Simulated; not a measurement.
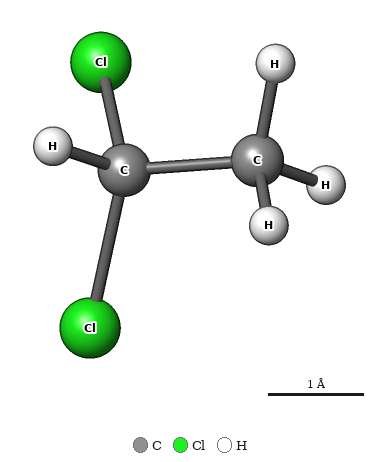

*The starting structure (ball-and-stick view, seen at a tilt).*

Bond lengths as drawn: C–C 1.50 Å, C–Cl 1.78 Å and C–H 1.09 Å.

**Geometry relaxation of C2H4Cl2**

System: C2H4Cl2, SMILES CC(Cl)Cl.
Method: HF/6-31G*, RHF.

The geometry comes from this level: PBE0-D4/def2-TZVP. Figures and captions count atoms from 1; the log counts them from 0 in places.

**The input**
```yaml
crystal:
  periodic: [false, false, false]
  atoms:
    - {symbol: C, position_ang: [0.213020, 0.798120, -0.002120]}
    - {symbol: C, position_ang: [-0.185930, -0.645420, 0.131760]}
    - {symbol: Cl, position_ang: [1.107800, -1.715690, -0.450970]}
    - {symbol: Cl, position_ang: [-1.697540, -0.967710, -0.745710]}
    - {symbol: H, position_ang: [0.389570, 1.047800, -1.048450]}
    - {symbol: H, position_ang: [-0.583060, 1.435840, 0.385990]}
    - {symbol: H, position_ang: [1.127130, 0.979860, 0.565730]}
    - {symbol: H, position_ang: [-0.370980, -0.932790, 1.163760]}
basis:
  gaussian: {orbitals: "6-31G*"}
hamiltonian: {xc: hf}
relax: {f_tol: 0.002}
output: {orbitals: {seedname: orbitals}}
```

Launched with:
```bash
dft run input.yaml --threads 1 --pin off --max-ram 3480MiB --events-out events.jsonl --progress --plain --runs-dir runs
```

**What the program printed**
```
The last accepted step is kept in runs//last_step.txt (removed where the run ends without a failure and the disk answers)
Functional definition: HF
  name "HF"
  exchange = exact_x
  correlation = 0
849 factors; integrals over basis functions are off by at most 3.8e-4 eV
mean field evaluation 1: about -27128.4870 eV, gradient 2.5e1 eV
mean field evaluation 2: about -27128.5679 eV, gradient 2.5e1 eV
mean field evaluation 4: about -27130.4003 eV, gradient 2.8e0 eV
mean field evaluation 8: about -27130.4353 eV, gradient 1.9e-4 eV
mean field -27130.43534156 eV, -997.0251091327 hartree, gradient 1.9e-5 eV, S^2 0.000000; 0 other end points of the search recorded, 0 dependent functions left out
the calculation of the forces begins
reference -27130.43534156 eV, -997.0251091327 hartree; 25, 25 occupied and 51, 51 virtual orbitals, 849 factors
relax step   1: F+E_penalty+E_count = -27130.43534156 eV  Δ(F+E_penalty+E_count) = +0.000e0 eV  max|allowed force component| = 5.911e-1 eV/Å  Δτ_max = 0.0000 Å  (32 SCF iters, accepted)
these checks for a lower state are left out or cut short: starts, cluster_reference, orbital_swaps, neighbouring_geometries, increment
849 factors; integrals over basis functions are off by at most 3.7e-4 eV
mean field evaluation 16: about -27130.4448 eV, gradient 1.1e-3 eV
mean field -27130.44478602 eV, -997.0254562102 hartree, gradient 2.4e-5 eV, S^2 0.000000; 0 other end points of the search recorded, 0 dependent functions left out
the calculation of the forces begins
reference -27130.44478602 eV, -997.0254562102 hartree; 25, 25 occupied and 51, 51 virtual orbitals, 849 factors
relax step   2: F+E_penalty+E_count = -27130.44478602 eV  Δ(F+E_penalty+E_count) = -9.444e-3 eV  max|allowed force component| = 2.088e-1 eV/Å  Δτ_max = 0.0125 Å  (33 SCF iters, accepted)
these checks for a lower state are left out or cut short: starts, cluster_reference, orbital_swaps, neighbouring_geometries, increment
849 factors; integrals over basis functions are off by at most 3.7e-4 eV
mean field -27130.44549449 eV, -997.0254822460 hartree, gradient 8.9e-6 eV, S^2 0.000000; 0 other end points of the search recorded, 0 dependent functions left out
the calculation of the forces begins
reference -27130.44549449 eV, -997.0254822460 hartree; 25, 25 occupied and 51, 51 virtual orbitals, 849 factors
relax step   3: F+E_penalty+E_count = -27130.44549449 eV  Δ(F+E_penalty+E_count) = -7.085e-4 eV  max|allowed force component| = 2.876e-2 eV/Å  Δτ_max = 0.0032 Å  (27 SCF iters, accepted)
these checks for a lower state are left out or cut short: starts, cluster_reference, orbital_swaps, neighbouring_geometries, increment
849 factors; integrals over basis functions are off by at most 3.7e-4 eV
mean field -27130.44553303 eV, -997.0254836624 hartree, gradient 1.9e-5 eV, S^2 0.000000; 0 other end points of the search recorded, 0 dependent functions left out
the calculation of the forces begins
reference -27130.44553303 eV, -997.0254836624 hartree; 25, 25 occupied and 51, 51 virtual orbitals, 849 factors
relax step   4: F+E_penalty+E_count = -27130.44553303 eV  Δ(F+E_penalty+E_count) = -3.854e-5 eV  max|allowed force component| = 4.421e-3 eV/Å  Δτ_max = 0.0012 Å  (25 SCF iters, accepted)
these checks for a lower state are left out or cut short: starts, cluster_reference, orbital_swaps, neighbouring_geometries, increment
849 factors; integrals over basis functions are off by at most 3.7e-4 eV
mean field evaluation 32: about -27130.4455 eV, gradient 2.3e-2 eV
mean field -27130.44553566 eV, -997.0254837590 hartree, gradient 4.3e-5 eV, S^2 0.000000; 0 other end points of the search recorded, 0 dependent functions left out
the calculation of the forces begins
reference -27130.44553566 eV, -997.0254837590 hartree; 25, 25 occupied and 51, 51 virtual orbitals, 849 factors
relax step   5: F+E_penalty+E_count = -27130.44553566 eV  Δ(F+E_penalty+E_count) = -2.629e-6 eV  max|allowed force component| = 1.299e-3 eV/Å  Δτ_max = 0.0004 Å  (21 SCF iters, accepted)
```

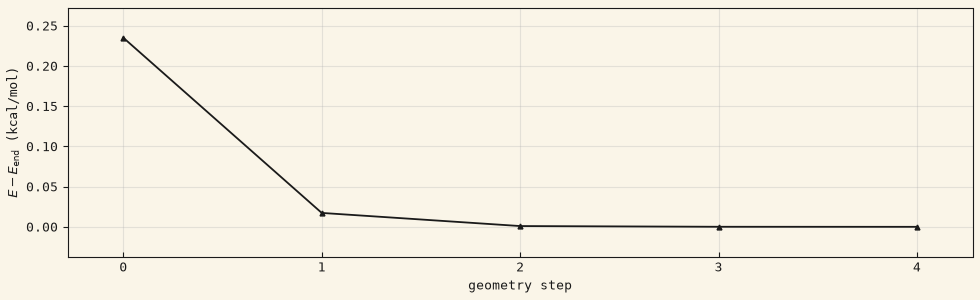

*Progress of the relaxation, step by step (the first geometry is step 0 here and step 1 in the log).*

The atom that moves furthest after the best rigid fit is H5 (0.013 Å). Largest moves by element: H 0.013 Å, Cl 0.011 Å, C 0.006 Å. Among the contacts that change: C2–H8 1.087 → 1.074 Å, C1–C2 1.504 → 1.516 Å, C1–H5 1.090 → 1.082 Å, C2–Cl3 1.777 → 1.782 Å. Over 4 geometry steps the energy falls by 0.24 kcal/mol. The largest force component goes from 0.59 to 0.0013 eV/Å. (Atoms are counted from 1 in the order of the input.)

```
849 factors; integrals over basis functions are off by at most 3.7e-4 eV
mean field -27130.44553566 eV, -997.0254837590 hartree, gradient 4.3e-5 eV, S^2 0.000000; 1 other end points of the search recorded, 0 dependent functions left out
the calculation of the forces begins
reference -27130.44553566 eV, -997.0254837590 hartree; 25, 25 occupied and 51, 51 virtual orbitals, 849 factors
Total energy: -27130.44553566 eV, -997.0254837590 hartree
Atom 0 at     0.214651     0.803966    -0.002762 Å, force     0.000106     0.000327    -0.000179 eV/Å
Atom 1 at    -0.187450    -0.651245     0.131432 Å, force     0.000239     0.001299     0.001022 eV/Å
Atom 2 at     1.109642    -1.726453    -0.448962 Å, force     0.000421    -0.000309    -0.000303 eV/Å
Atom 3 at    -1.704780    -0.976049    -0.744689 Å, force    -0.000450    -0.000076    -0.000395 eV/Å
Atom 4 at     0.391136     1.057266    -1.039592 Å, force    -0.000073    -0.000328    -0.000144 eV/Å
Atom 5 at    -0.575735     1.434684     0.385782 Å, force    -0.000054    -0.000217     0.000000 eV/Å
Atom 6 at     1.120408     0.982444     0.564010 Å, force    -0.000061    -0.000215    -0.000002 eV/Å
Atom 7 at    -0.367863    -0.924603     1.154771 Å, force    -0.000129    -0.000482     0.000001 eV/Å
Dipole moment:     0.068406     0.380443     0.314353 e Å
```

**Trajectory as extended XYZ (Å, eV, eV/Å), 5 frames, from step=1 to step=5**
```
8
Properties=species:S:1:pos:R:3:forces:R:3 step=1 energy=-27130.43534
C     0.2130    0.7981   -0.0021    0.1620   0.5911  -0.0380
C    -0.1859   -0.6454    0.1318   -0.1703  -0.4321   0.5239
Cl    1.1078   -1.7157   -0.4510    0.1132  -0.0972  -0.0409
Cl   -1.6975   -0.9677   -0.7457   -0.1360  -0.0308  -0.0671
H     0.3896    1.0478   -1.0485   -0.0404  -0.0342   0.2971
H    -0.5831    1.4358    0.3860    0.2336  -0.1543  -0.0996
H     1.1271    0.9799    0.5657   -0.2551  -0.0241  -0.1511
H    -0.3710   -0.9328    1.1638    0.0930   0.1817  -0.4243
8
Properties=species:S:1:pos:R:3:forces:R:3 step=2 energy=-27130.44479
C     0.2138    0.8011   -0.0022    0.0610   0.2088  -0.0498
C    -0.1871   -0.6506    0.1292   -0.0481  -0.1061   0.1886
Cl    1.1093   -1.7255   -0.4484    0.0274  -0.0222  -0.0240
Cl   -1.7042   -0.9754   -0.7440   -0.0295  -0.0070  -0.0300
H     0.3911    1.0570   -1.0402   -0.0113  -0.0189   0.0595
H    -0.5761    1.4355    0.3859    0.0341  -0.0535  -0.0165
H     1.1211    0.9830    0.5643   -0.0522  -0.0305  -0.0256
H    -0.3680   -0.9251    1.1552    0.0185   0.0293  -0.1021
8
Properties=species:S:1:pos:R:3:forces:R:3 step=3 energy=-27130.44549
C     0.2145    0.8033   -0.0029    0.0049   0.0220   0.0088
C    -0.1876   -0.6515    0.1323    0.0053   0.0085  -0.0288
Cl    1.1090   -1.7260   -0.4494    0.0119  -0.0106   0.0035
Cl   -1.7039   -0.9760   -0.7450   -0.0159  -0.0032   0.0006
H     0.3912    1.0577   -1.0394   -0.0027  -0.0116  -0.0040
H    -0.5754    1.4345    0.3855   -0.0069   0.0015   0.0035
H     1.1201    0.9824    0.5636    0.0059  -0.0019   0.0048
H    -0.3679   -0.9245    1.1554   -0.0025  -0.0048   0.0115
8
Properties=species:S:1:pos:R:3:forces:R:3 step=4 energy=-27130.44553
C     0.2147    0.8040   -0.0027   -0.0002  -0.0018  -0.0025
C    -0.1874   -0.6513    0.1312    0.0008   0.0042   0.0030
Cl    1.1097   -1.7267   -0.4488   -0.0008   0.0009  -0.0018
Cl   -1.7050   -0.9762   -0.7445    0.0015   0.0003  -0.0016
H     0.3912    1.0575   -1.0395    0.0005   0.0006  -0.0029
H    -0.5757    1.4347    0.3858   -0.0016  -0.0002   0.0006
H     1.1204    0.9825    0.5641    0.0012  -0.0010   0.0009
H    -0.3678   -0.9244    1.1545   -0.0012  -0.0029   0.0044
8
Properties=species:S:1:pos:R:3:forces:R:3 step=5 energy=-27130.44554
C     0.2147    0.8040   -0.0028    0.0001   0.0003  -0.0002
C    -0.1875   -0.6512    0.1314    0.0002   0.0013   0.0010
Cl    1.1096   -1.7265   -0.4490    0.0004  -0.0003  -0.0003
Cl   -1.7048   -0.9760   -0.7447   -0.0004  -0.0001  -0.0004
H     0.3911    1.0573   -1.0396   -0.0001  -0.0003  -0.0001
H    -0.5757    1.4347    0.3858   -0.0001  -0.0002   0.0000
H     1.1204    0.9824    0.5640   -0.0001  -0.0002   0.0000
H    -0.3679   -0.9246    1.1548   -0.0001  -0.0005   0.0000
```

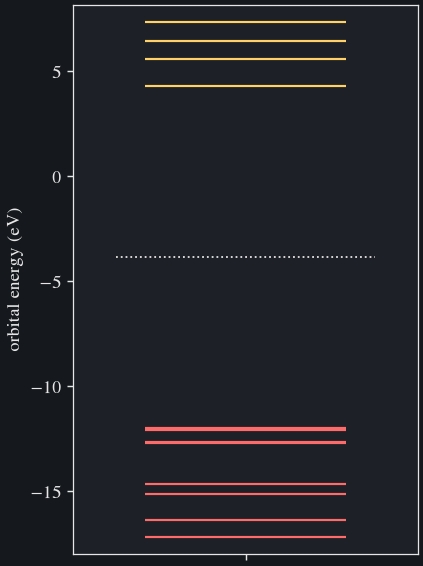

*Orbital energies near the frontier; the dotted line parts filled from empty levels, and levels within 0.02 eV of each other stand side by side.*

Highest filled −11.97 eV, lowest empty 4.32 eV, 16.29 eV apart.

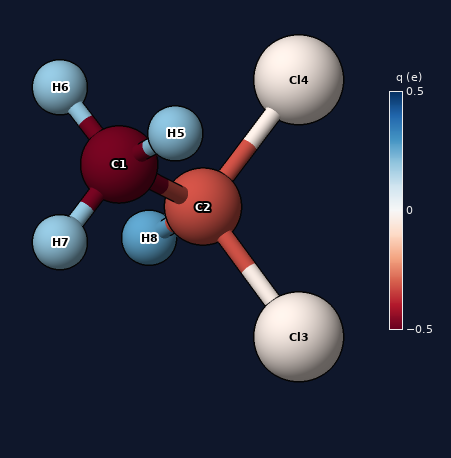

*Mulliken charges, as the colour of each atom (ball-and-stick view, seen at an oblique angle; atoms are numbered from 1 in the order of the input).*

By element: C −0.48 to −0.32, Cl −0.04 and H +0.20 to +0.26 e.

**Key numbers**

```json
{"quantity": "outcome", "value": "converged"}
{"quantity": "total energy", "value": "−997.025484 hartree"}
{"quantity": "basis functions", "value": "76"}
{"quantity": "largest force", "value": "0.002 eV/Å"}
{"quantity": "SCF solution under orbital rotations", "value": "stable"}
{"quantity": "HOMO", "value": "−11.97 eV"}
{"quantity": "LUMO", "value": "4.32 eV"}
{"quantity": "dipole moment", "value": "2.39 D"}
{"quantity": "hardware", "value": "1 thread of Arm Neoverse V1, 24 GiB of memory available, shared host"}
{"quantity": "wall time", "value": "8.7 s"}
{"quantity": "peak memory", "value": "0.14 GiB"}
```
